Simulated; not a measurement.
**CH4B2O: rigid scan of one bond length**

How does the energy of CH4B2O change as one bond is stretched? Aim: a rigid scan of one bond length, for CH4B2O, run from a script.

All numbers are computed with an electronic-structure code through its Python package. Level of theory: PBE0+D4/def2-SVP.

## (1) Starting point

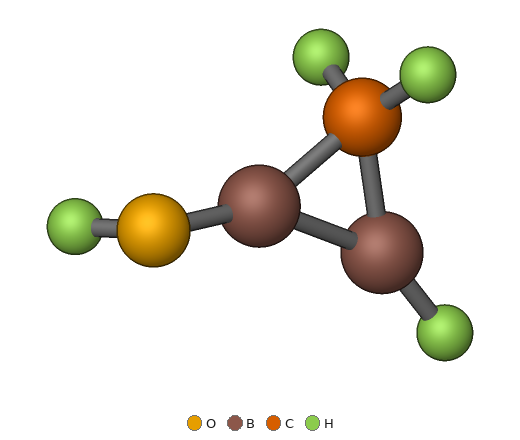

The starting structure, viewed from a chosen angle; oxygen amber, boron brown, carbon orange, hydrogen green.

No structure file is read: the coordinates are typed or built in the script.

## (2) Script

scan_ch4b2o.py

```python
"""Potential curve of CH4B2O along one bond."""

import dft as az
import matplotlib.pyplot as plt
import numpy as np

geometry_ang = [
    ("O", (-0.4929, 1.2809, -1.5442)),
    ("B", (-0.0886, 0.4432, -0.4857)),
    ("B", (0.5304, 0.1602, 1.0964)),
    ("C", (0.2672, -0.9423, 0.1)),
    ("H", (-1.5063, 1.4409, -1.3988)),
    ("H", (0.971, 0.5405, 2.1549)),
    ("H", (1.0911, -1.4709, -0.3411)),
    ("H", (-0.6798, -1.5096, 0.3628)),
]
geometry = az.Crystal.molecule()
for symbol, xyz in geometry_ang:
    geometry = geometry.atom(symbol, xyz)

symbols = [site.symbol for site in geometry.cartesian_sites]
start = np.array([site.position_ang for site in geometry.cartesian_sites])
axis = (start[7] - start[3]) / np.linalg.norm(start[7] - start[3])
moving = [7]
lengths, energies = [0.999, 1.044, 1.089, 1.135, 1.18, 1.226, 1.271, 1.339], []
for length in lengths:
    xyz = start.copy()
    xyz[moving] += (length - np.linalg.norm(start[7] - start[3])) * axis
    point = az.Crystal.molecule()
    for symbol, place in zip(symbols, xyz):
        point = point.atom(symbol, place.tolist())
    calc = (
        point.calculation()
        .basis(gaussian="def2-SVP")
        .functional("pbe0", dispersion="d4")
    )
    report = calc.run(threads=1, backend="cpu").report
    energies.append(report["free_energy_ev"])
    print(f"r = {length:6.3f} A  E = {energies[-1]:.5f} eV  <S^2> = {abs(report['mean_field']['state']['spin_squared']):.3f}")

# quartic fit about the minimum
fit = np.polynomial.Polynomial.fit(lengths, np.array(energies) - min(energies), 4).convert()
roots = [r.real for r in fit.deriv().roots() if abs(r.imag) < 1e-9 and fit.deriv(2)(r.real) > 0]
r_e = min(roots, key=lambda r: abs(r - lengths[int(np.argmin(energies))]))
print(f"minimum of the fit at {r_e:.4f} A, force constant {fit.deriv(2)(r_e):.2f} eV/A^2")
plt.figure(figsize=(4.5, 3))
plt.plot(lengths, np.array(energies) - min(energies), "o-")
plt.xlabel("bond length (A)")
plt.ylabel("E - E(min) (eV)")
plt.tight_layout()
plt.savefig("scan.png", dpi=100)
```

## (3) The calls as engine input

The package turns the script's settings into the engine's input (first run):

```yaml
crystal:
  periodic: [false, false, false]
  atoms:
    - { symbol: O, position_ang: [-0.4929, 1.2809, -1.5442] }
    - { symbol: B, position_ang: [-0.0886, 0.4432, -0.4857] }
    - { symbol: B, position_ang: [0.5304, 0.1602, 1.0964] }
    - { symbol: C, position_ang: [0.2672, -0.9423, 0.1] }
    - { symbol: H, position_ang: [-1.5063, 1.4409, -1.3988] }
    - { symbol: H, position_ang: [0.971, 0.5405, 2.1549] }
    - { symbol: H, position_ang: [1.0911, -1.4709, -0.3411] }
    - { symbol: H, position_ang: [-0.5664960813956268, -1.4417253294358385, 0.3313572652489659] }
basis:
  gaussian:
    orbitals: def2-SVP
hamiltonian:
  xc: pbe0
  dispersion: d4
```

## (4) Running it

Started as:

```sh
$ python scan_ch4b2o.py
```

Log:

```text
r =  0.999 A  E = -4490.34466 eV  <S^2> = 0.000
r =  1.044 A  E = -4490.50724 eV  <S^2> = 0.000
r =  1.089 A  E = -4490.57531 eV  <S^2> = 0.000
r =  1.135 A  E = -4490.56931 eV  <S^2> = 0.000
r =  1.180 A  E = -4490.50676 eV  <S^2> = 0.000
r =  1.226 A  E = -4490.39906 eV  <S^2> = 0.000
r =  1.271 A  E = -4490.26200 eV  <S^2> = 0.000
r =  1.339 A  E = -4490.01494 eV  <S^2> = 0.000
minimum of the fit at 1.1074 A, force constant 32.65 eV/A^2
```

Run time: 14 s. Hardware: 1 thread of Arm Neoverse V2, shared host; peak memory 0.24 GiB.

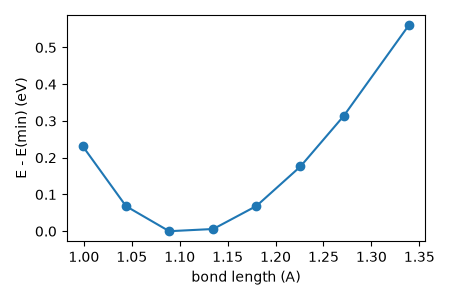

scan.png, as the script drew it.

## (5) What changed from run to run

The engine's inputs for some of the other runs:

Run 4, against run 1:

```diff
@@ -11 +11 @@
-    - { symbol: H, position_ang: [-0.5664960813956268, -1.4417253294358385, 0.3313572652489659] }
+    - { symbol: H, position_ang: [-0.679992244628665, -1.5097151640737505, 0.3628533494069833] }
```

Run 5, against run 1:

```diff
@@ -11 +11 @@
-    - { symbol: H, position_ang: [-0.5664960813956268, -1.4417253294358385, 0.3313572652489659] }
+    - { symbol: H, position_ang: [-0.7175461221690086, -1.5322118005348244, 0.3732748478416214] }
```

Run 6, against run 1:

```diff
@@ -11 +11 @@
-    - { symbol: H, position_ang: [-0.5664960813956268, -1.4417253294358385, 0.3313572652489659] }
+    - { symbol: H, position_ang: [-0.7559345303213598, -1.5552083622505888, 0.3839279351303626] }
```

## (6) What each run gave

The 8 runs, in the order started:

| run | distance (Å) | energy from run 3 (eV) | SCF cycles | CPU time (s) |
| --- | --- | --- | --- | --- |
| 1 | 1.00 | 0.2306 | 19 | 1.6 |
| 2 | 1.04 | 0.0681 | 18 | 1.6 |
| 3 | 1.09 | 0.0000 | 17 | 1.6 |
| 4 | 1.14 | 0.0060 | 16 | 1.5 |
| 5 | 1.18 | 0.0685 | 17 | 1.5 |
| 6 | 1.23 | 0.1762 | 18 | 1.6 |
| 7 | 1.27 | 0.3133 | 18 | 1.5 |
| 8 | 1.34 | 0.5604 | 18 | 1.7 |

## (7) Results

| quantity | value |
| --- | --- |
| bond length at the fit's minimum | 1.1074 Å |
| runs compared | 8 |
| range of energy | 0.560 eV |
| lowest point, distance (Å) | 1.09 |

In words: The lowest point, at 1.09, lies inside the range. The ends stand 0.231 and 0.56 eV above it. The distance scanned is the script's pair 3, 7. Reading the output:
- The rest of the molecule is held rigid at a force-field or estimated start geometry, and the basis set is modest; single-reference methods fail as a bond breaks.
- The orbitals are restricted, so S² is zero by construction.
